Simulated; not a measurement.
C2H7BOSi

The calculation's input:

```
crystal:
  periodic: [false, false, false]
  atoms:
    - { symbol: C, position_ang: [-1.3902, -0.1362, -0.6101] }
    - { symbol: C, position_ang: [-0.0517, 0.3158, -0.1517] }
    - { symbol: Si, position_ang: [0.7843, -0.6768, 1.1595] }
    - { symbol: B, position_ang: [0.9271, 1.1478, -1.1462] }
    - { symbol: O, position_ang: [0.0789, 1.6601, 0.0147] }
    - { symbol: H, position_ang: [-2.1211, -0.1444, 0.2499] }
    - { symbol: H, position_ang: [-1.3569, -1.0828, -1.1097] }
    - { symbol: H, position_ang: [-1.8232, 0.659, -1.3497] }
    - { symbol: H, position_ang: [1.0642, -2.0226, 0.7163] }
    - { symbol: H, position_ang: [-0.0338, -0.7392, 2.3927] }
    - { symbol: H, position_ang: [2.0891, -0.0458, 1.5405] }
    - { symbol: H, position_ang: [1.9103, 1.01, -1.6723] }
basis:
  gaussian: { orbitals: def2-SVP }
hamiltonian:
  xc: b3lyp
relax:
  f_tol: 0.015
  max_steps: 40
output:
  orbitals: {}
```

Command:

```sh
dft run input.yaml --threads 2 --pin off --max-ram 3072MiB --backend cpu --events-out ev --progress --plain --runs-dir out
```

The fields are those of the relaxed geometry.

Computed with RKS B3LYP/def2-SVP.

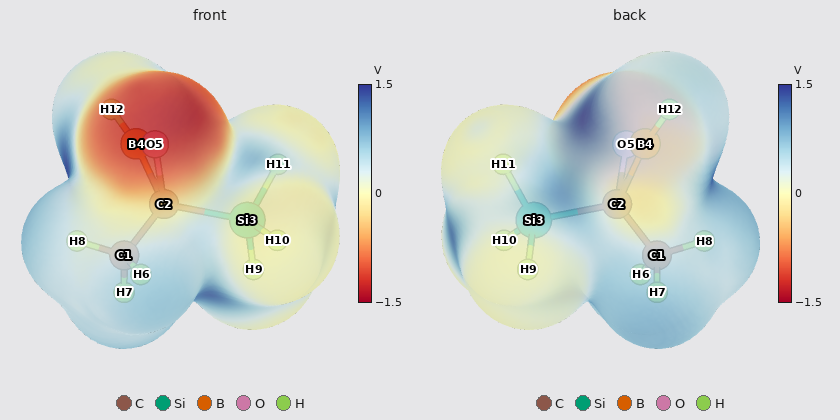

Figure 1. The electrostatic potential painted on the density surface at 0.002 e/bohr³, seen from the front and from behind; red is negative and blue positive.

Q: Which sites attract a positive test charge, and which a negative one?

A: A positive charge is drawn to the negative regions and a negative charge to the positive ones. The most negative region (about −1.3 V) lies over O5, the most positive (about +1.3 V) over Si3 and B4. O5 is a likely acceptor of a hydrogen bond.

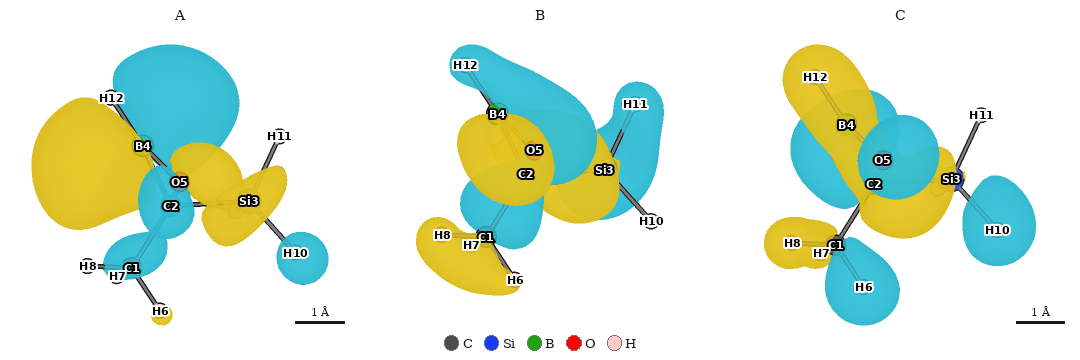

Figure 2. Three frontier orbitals at ±0.08 Å⁻³ᐟ² (yellow and cyan are the two phases), in no order.

Q: Order the three orbitals by energy and name them.

A: B is the HOMO−1 (−8.30 eV). Its weight (Hirshfeld) is mainly on O5 (about 35 %), C2 (about 20 %), Si3 (about 15 %), C1 (about 10 %) and B4 (about 5 %). C is the HOMO (−7.49 eV). By Hirshfeld shares it lies mainly on C2 (about 35 %), O5 (about 20 %), B4 (about 20 %), Si3 (about 10 %) and C1 (about 5 %). A is the LUMO (−0.55 eV). By Hirshfeld shares it lies mainly on B4 (about 55 %), O5 (about 15 %), H12 (about 10 %), C2 (about 5 %) and Si3 (about 5 %).

Q: What is the HOMO–LUMO gap?

A: 6.94 eV between the orbital energies.

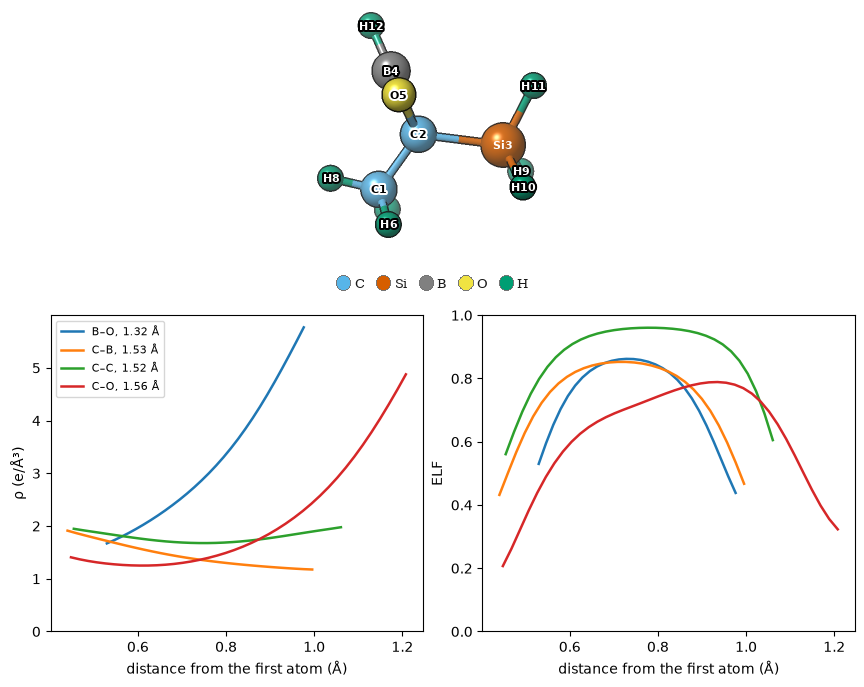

Figure 3. Electron density and ELF along straight lines between neighbouring atoms. The curves leave out the atomic cores. The structure is drawn too.

Q: What kind of bonding do the profiles show?

A: B–O (1.32 Å): the density is about 2.3 e/Å³ at the midpoint; the ELF peaks at about 0.85 between the atoms: a shared but strongly polarised pair.
C–B (1.53 Å): ρ at the midpoint is about 1.3 e/Å³; the ELF peaks at about 0.85 between the atoms (localised, covalent bonding).
C–C (1.52 Å): ρ is about 1.7 e/Å³ halfway; the ELF peaks at about 0.95 between the atoms: localised, covalent bonding.
C–O (1.56 Å): the density is about 1.4 e/Å³ at the midpoint, with its minimum of 1.3 e/Å³ about 0.6 Å from C; the ELF peaks at about 0.80 between the atoms: a polar covalent bond.

Run time: the B3LYP/def2-SVP relaxation behind this (12 atoms in its input) took 33 s (wall time) on 2 threads of Arm Neoverse V1, with a peak memory of 0.24 GiB. The host was shared, so the time is rough. The program was a development build.
